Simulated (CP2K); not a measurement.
# GFN2-xTB run of C2H7Al (AlH2Et)

What is the vertical electron affinity of C2H7Al (AlH2Et) at GFN2-xTB? 

Program for the calculation: CP2K 2026.2.

## (1) The molecule

C2H7Al has 10 atoms, charge 0, and is taken as a singlet. As SMILES, `[H][Al]([H])[CH2]C`. Geometry: a GFN2-xTB relaxation, a rough one for these elements and not checked as a minimum.

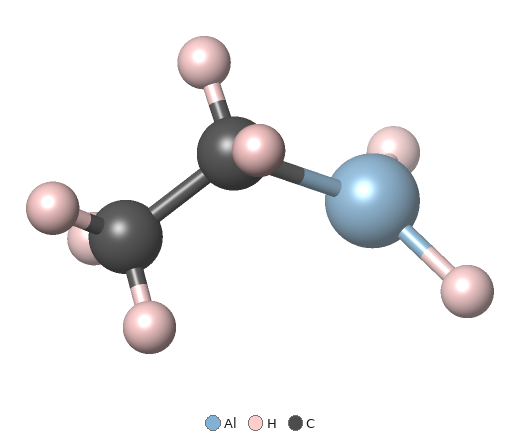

Viewed from a chosen angle; aluminium light blue, hydrogen pink, carbon dark grey.

## (2) A single-point energy at GFN2-xTB

Contents of molecule.xyz:

```xyz
10

Al     0.756200     1.406100     0.588900
H      2.304710     1.485140     0.623190
H      0.060050     2.790960     0.544630
C     -0.242310    -0.324710     0.559440
C     -0.443160    -0.904980    -0.857560
H     -1.236960    -0.220570     1.025040
H      0.275930    -1.089370     1.163390
H     -0.982620    -1.852180    -0.824760
H     -1.009460    -0.212770    -1.480250
H      0.517610    -1.077610    -1.342020
```

Contents of qs.inp:

```
&global
    project qs
    run_type ENERGY
    print_level MEDIUM
&end

&force_eval
    method QUICKSTEP
    &dft
        &qs
            method XTB
            eps_default 1.0E-10
            &xtb
                gfn_type TBLITE
                &tblite
                    method GFN2
                &end
                check_atomic_charges F
            &end
        &end
        &poisson
            periodic NONE
            poisson_solver ANALYTIC
        &end
        &scf
            scf_guess ATOMIC
            eps_scf 1.0E-06
            max_scf 150
            added_mos 4
            &diagonalization
                algorithm STANDARD
            &end
            &mixing
                method DIRECT_P_MIXING
                alpha 0.4
            &end
        &end
        &print
            &moments
                periodic F
                reference COM
                max_moment 1
            &end
            &mo ON
                energies T
                occupation_numbers T
                ndigits 6
                &each
                    qs_scf 0
                &end
                add_last NUMERIC
            &end
            &hirshfeld OFF
            &end
        &end
    &end
    &subsys
        # box in angstrom
        &cell
            abc 19.5 20.6 18.6
            periodic NONE
        &end
        &topology
            coord_file_name molecule.xyz
            coord_file_format XYZ
            &center_coordinates
            &end
        &end
    &end
&end
```

On the command line:

```
$ OMP_NUM_THREADS=1 cp2k.psmp qs.inp > qs.out
```

What it wrote:

```text
CP2K| version string:                                       CP2K version 2026.2
 CP2K| Input file name                                                    qs.inp

 GLOBAL| Basis set file name                                           BASIS_SET
 GLOBAL| Potential file name                                           POTENTIAL
 GLOBAL| Coordinate file name                                       molecule.xyz
 GLOBAL| Method name                                                        CP2K
 GLOBAL| Project name                                                         qs
 GLOBAL| Run type                                                         ENERGY
 GLOBAL| FFT library                                                       FFTW3
 GLOBAL| Diagonalization library                                       ScaLAPACK
 GLOBAL| Global print level                                               MEDIUM
 GLOBAL| Total number of message passing processes                             1
 GLOBAL| Number of threads for this process                                    1
 GLOBAL| CPU model name                                                  UNKNOWN

 CELL| Volume [angstrom^3]:                                          7471.620000
 CELL| Vector a [angstrom]:      19.500     0.000     0.000   |a| =    19.500000
 CELL| Vector b [angstrom]:       0.000    20.600     0.000   |b| =    20.600000
 CELL| Vector c [angstrom]:       0.000     0.000    18.600   |c| =    18.600000
 CELL| Angle (b,c), alpha [degree]:                                    90.000000
 CELL| Angle (a,c), beta  [degree]:                                    90.000000
 CELL| Angle (a,b), gamma [degree]:                                    90.000000
 CELL| Numerically orthorhombic:                                             YES
 CELL| Periodicity                                                          NONE

 GENERATE|  Preliminary Number of Bonds generated:                             0
 GENERATE|  Achieved consistency in connectivity generation.

                  #####   #####        #     #   #     #       #
                 #     # #     #      #    ##### #     #   # #####  ####
                 #     # #           #       #   ###   #       #   #    #
                 #     #  #####     #        #   #  #  #   #   #   ######
                 #   # #       #   #         #   #   # #   #   #   #
                 #    #  #     #  #          #   #  #  # # #   #    #   #
                  #### #  #####  #           #   ###   ##  #   #     ###

                                   GFN2-xTB
                                 Version 0.0

 xTB| Parameter file                                             xTB1_parameters
 xTB| Basis expansion STO-NG                                                   6
 xTB| Basis expansion STO-NG for Hydrogen                                      4
 xTB| Repulsive pair potential accuracy                               0.1000E-09
 xTB| Repulsive enhancement factor                                      0.000000
 xTB| Halogen interaction potential                                            T
 xTB| Halogen interaction potential cutoff radius                         20.000
 xTB| Nonbonded interactions                                                   F
 xTB| vdW potential type:                                              DFTD3(BJ)
 xTB| D3 Dispersion: Parameter                                         dftd3.dat
 xTB| Huckel constants ks kp kd                        1.850     2.250     2.000
 xTB| Huckel constants ksp k2sh                                  2.080     2.850
 xTB| Mataga-Nishimoto exponent                                            2.000
 xTB| Repulsion potential exponent                                         1.500
 xTB| Coordination number scaling kcn(s) kcn(p) kc     0.006    -0.003    -0.005
 xTB| Electronegativity scaling                                           -0.007
 xTB| Halogen potential scaling kxr kx2                          1.300     0.440
 xTB| SCC mixer:                                                       AUTO
 xTB| tblite accuracy:                                                 1.000E+00
 xTB| tblite SCC mixer damping:                                            0.400
 xTB| tblite SCC mixer iterations:                                           250
 xTB| tblite SCC mixer memory:                                               250
 xTB| tblite SCC mixer solver:                                         GVD
 xTB| tblite SCC mixer omega0:                                         1.000E-02
 xTB| tblite SCC mixer min weight:                                     1.000E+00
 xTB| tblite SCC mixer max weight:                                     1.000E+05
 xTB| tblite SCC mixer weight factor:                                  1.000E-02

 ATOMIC KIND INFORMATION

  1. Atomic kind: Al                                    Number of atoms:       1

     Orbital Basis Set                                                 Al_STO-4G

       Number of orbital shell sets:                                           3
       Number of orbital shells:                                               3
       Number of primitive Cartesian functions:                               11
       Number of Cartesian basis functions:                                   10
       Number of spherical basis functions:                                    9
       Norm type:                                                              3

     AE Potential information for                                      Aluminium
       Gaussian exponent of the core charge distribution:               1.436369
       Electronic configuration (s p d ...):                       2   1   0   0

  2. Atomic kind: H                                     Number of atoms:       7

     Orbital Basis Set                                                 H _STO-3G

       Number of orbital shell sets:                                           1
       Number of orbital shells:                                               1
       Number of primitive Cartesian functions:                                3
       Number of Cartesian basis functions:                                    1
       Number of spherical basis functions:                                    1
       Norm type:                                                              3

     AE Potential information for                                       Hydrogen
       Gaussian exponent of the core charge distribution:              12.500000
       Electronic configuration (s p d ...):                       1   0   0   0

  3. Atomic kind: C                                     Number of atoms:       2

     Orbital Basis Set                                                 C _STO-4G

       Number of orbital shell sets:                                           2
       Number of orbital shells:                                               2
       Number of primitive Cartesian functions:                                8
       Number of Cartesian basis functions:                                    4
       Number of spherical basis functions:                                    4
       Norm type:                                                              3

     AE Potential information for                                         Carbon
       Gaussian exponent of the core charge distribution:               3.373250
       Electronic configuration (s p d ...):                       2   2   0   0

 MOLECULE KIND INFORMATION

 All atoms are their own molecule, skipping detailed information

 TOTAL NUMBERS AND MAXIMUM NUMBERS

  Total number of            - Atomic kinds:                                   3
                             - Atoms:                                         10
                             - Shell sets:                                    14
                             - Shells:                                        14
                             - Primitive Cartesian functions:                 48
                             - Cartesian basis functions:                     25
                             - Spherical basis functions:                     24

  Maximum angular momentum of the orbital basis functions:                     2

 MODULE QUICKSTEP: ATOMIC COORDINATES IN ANGSTROM

   Atom Kind Element         X             Y             Z       Z(eff)     Mass
      1    1 Al   13      9.972325     11.236710     10.047330   3.0000  26.9815
      2    2 H     1     11.520835     11.315750     10.081620   1.0000   1.0079
      3    2 H     1      9.276175     12.621570     10.003060   1.0000   1.0079
[... 6 lines of this table left out ...]
     10    2 H     1      9.733735      8.753000      8.116410   1.0000   1.0079

 SCF PARAMETERS         Density guess:                                    ATOMIC
                        --------------------------------------------------------
                        max_scf:                                             150
                        max_scf_history:                                       0
                        max_diis:                                              4
                        --------------------------------------------------------
                        eps_scf:                                        1.00E-06
                        eps_scf_history:                                0.00E+00
                        eps_diis:                                       1.00E-01
                        eps_eigval:                                     1.00E-05
                        --------------------------------------------------------
                        level_shift [a.u.]:                             0.000000
                        added MOs                                        15    0
                        --------------------------------------------------------
                        Mixing method:                           DIRECT_P_MIXING
                        --------------------------------------------------------
                        Smear method:                                FERMI_DIRAC
                        Electronic temperature [K]:                        300.0
                        Electronic temperature [a.u.]:                  9.50E-04
                        Accuracy threshold:                             1.00E-06
                        --------------------------------------------------------
                        No outer SCF

 PW_GRID| Information for grid number                                          1
 PW_GRID| Cutoff [a.u.]                                                      1.0
 PW_GRID| spherical cutoff:                                                   NO
 PW_GRID|   Bounds   1             -9       8                Points:          18
 PW_GRID|   Bounds   2             -9       8                Points:          18
 PW_GRID|   Bounds   3             -7       7                Points:          15
 PW_GRID| Volume element (a.u.^3)   10.37         Volume (a.u.^3)     50420.9916
 PW_GRID| Grid span                                                    FULLSPACE

 POISSON| Solver                                                        ANALYTIC
 POISSON| Periodicity                                                       NONE

 Extrapolation method: initial_guess

 Number of electrons:                                                         18
 Number of occupied orbitals:                                                  9
 Number of molecular orbitals:                                                24

 Number of orbital functions:                                                 24
 Number of independent orbital functions:                                     24

 SCF WAVEFUNCTION OPTIMIZATION

  Step     Update method      Time    Convergence         Total energy    Change
  ------------------------------------------------------------------------------
     1 TBLite/Diag 0.40E+00    0.0     1.36929536        -7.4671043995 -7.47E+00
     2 TBLite/Diag 0.40E+00    0.0     1.09058194        -8.3492115974 -8.82E-01
     3 TBLite/Diag 0.40E+00    0.0     0.33292312        -8.8350654601 -4.86E-01
     4 TBLite/Diag 0.40E+00    0.0     0.08579887        -8.8809864607 -4.59E-02
     5 TBLite/Diag 0.40E+00    0.0     0.00690491        -8.8828845329 -1.90E-03
     6 TBLite/Diag 0.40E+00    0.0     0.04207664        -8.8908587530 -7.97E-03
     7 TBLite/Diag 0.40E+00    0.0     0.01824601        -8.8915621642 -7.03E-04
     8 TBLite/Diag 0.40E+00    0.0     0.00121963        -8.8915632922 -1.13E-06
     9 TBLite/Diag 0.40E+00    0.0     0.00059456        -8.8915642037 -9.11E-07
    10 TBLite/Diag 0.40E+00    0.0     0.00015357        -8.8915642278 -2.41E-08
    11 TBLite/Diag 0.40E+00    0.0     0.00011487        -8.8915642466 -1.88E-08
    12 TBLite/Diag 0.40E+00    0.0     0.00003013        -8.8915642484 -1.83E-09
    13 TBLite/Diag 0.40E+00    0.0     0.00000457        -8.8915642484 -2.58E-11
    14 TBLite/Diag 0.40E+00    0.0     0.00000176        -8.8915642484 -2.94E-12
    15 TBLite/Diag 0.40E+00    0.0     0.00000056        -8.8915642484 -7.57E-13

  *** SCF run converged in    15 steps ***

  Core Hamiltonian energy:                                     -9.03155957738970
  Repulsive potential energy:                                   0.11508600273658
  Electrostatic energy:                                         0.02894755065034
  Self-consistent dispersion energy:                           -0.00404103694644
  Non-self consistent dispersion energy:                        0.00000281254233
  Correction for halogen bonding:                               0.00000000000000
  Electronic entropic energy:                                  -0.00000000000000
  Fermi energy:                                                -0.24545499968788

  Total energy:                                                -8.89156424840688
  Total energy (extrapolated to T->0):                         -8.89156424840688

 MULLIKEN POPULATION ANALYSIS

  # Atom   Element   Kind        Atomic population                    Net charge
       1     Al         1                 2.635587                      0.364413
       2     H          2                 1.157552                     -0.157552
       3     H          2                 1.157570                     -0.157570
[... 6 lines of this table left out ...]
       5     C          3                 4.088185                     -0.088185
 # Total charge                          18.000000                     -0.000000

 TB_DIPOLE| Dipole type                                             non-periodic
 TB_DIPOLE| Ref. Point [Bohr]      17.80976363      19.32550290      18.26493741
 TB_DIPOLE| Moment [a.u.]          -0.22698198      -0.38832860       0.03735085
 TB_DIPOLE| Moment [Debye]         -0.57693058      -0.98703275       0.09493639
 TB_DIPOLE| Derivative [a.u.]       0.00000000       0.00000000       0.00000000

 MO| EIGENVALUES AND OCCUPATION NUMBERS
 MO|
 MO|  Index      Eigenvalue [a.u.]        Eigenvalue [eV]             Occupation
 MO|      1              -0.605496             -16.476374               2.000000
 MO|      2              -0.561429             -15.277256               2.000000
 MO|      3              -0.503038             -13.688358               2.000000
[... 20 lines of this table left out ...]
 MO|     24               1.060752              28.864543               0.000000
 MO| Sum:                                                              18.000000
 MO| E(Fermi):           -0.245455 a.u.         -6.679170 eV
 MO| Band gap:            0.165967 a.u.          4.516200 eV

 ENERGY| Total FORCE_EVAL ( QS ) energy [hartree]             -8.891564248406883

 MEMORY| Estimated peak process memory [MiB]                                 140

 -------------------------------------------------------------------------------
 ----                             MULTIGRID INFO                            ----
 -------------------------------------------------------------------------------
 total grid count     :           506              cutoff [a.u.]            1.00

 -------------------------------------------------------------------------------
 -                                                                             -
 -                                T I M I N G                                  -
 -                                                                             -
 -------------------------------------------------------------------------------
 SUBROUTINE                       CALLS  ASD         SELF TIME        TOTAL TIME
                                MAXIMUM       AVERAGE  MAXIMUM  AVERAGE  MAXIMUM
 CP2K                                 1  1.0    0.003    0.003    0.039    0.039
 qs_energies                          1  2.0    0.000    0.000    0.030    0.030
 scf_env_do_scf                       1  3.0    0.000    0.000    0.027    0.027
 scf_env_do_scf_inner_loop           15  4.0    0.003    0.003    0.027    0.027
 qs_scf_new_mos                      15  5.0    0.000    0.000    0.017    0.017
 calculate_dm_sparse                 16  6.0    0.000    0.000    0.010    0.010
 cp_dbcsr_plus_fm_fm_t               16  7.0    0.000    0.000    0.010    0.010
 dbcsr_multiply_generic              16  8.0    0.000    0.000    0.008    0.008
 qs_ks_update_qs_env                 15  5.0    0.000    0.000    0.005    0.005
 rebuild_ks_matrix                   15  6.0    0.000    0.000    0.005    0.005
 build_tblite_ks_matrix              15  7.0    0.004    0.004    0.005    0.005
 copy_dbcsr_to_fm                    31  6.4    0.000    0.000    0.004    0.004
 make_m2s                            32  9.0    0.000    0.000    0.004    0.004
 qs_init_subsys                       1  2.0    0.001    0.001    0.003    0.003
 dbcsr_complete_redistribute         63  8.2    0.002    0.002    0.003    0.003
 -------------------------------------------------------------------------------

 -------------------------------------------------------------------------------
```

Wall time 0.28 s (1 thread of Arm Neoverse V1, shared host).

[end of part 1 of 2]
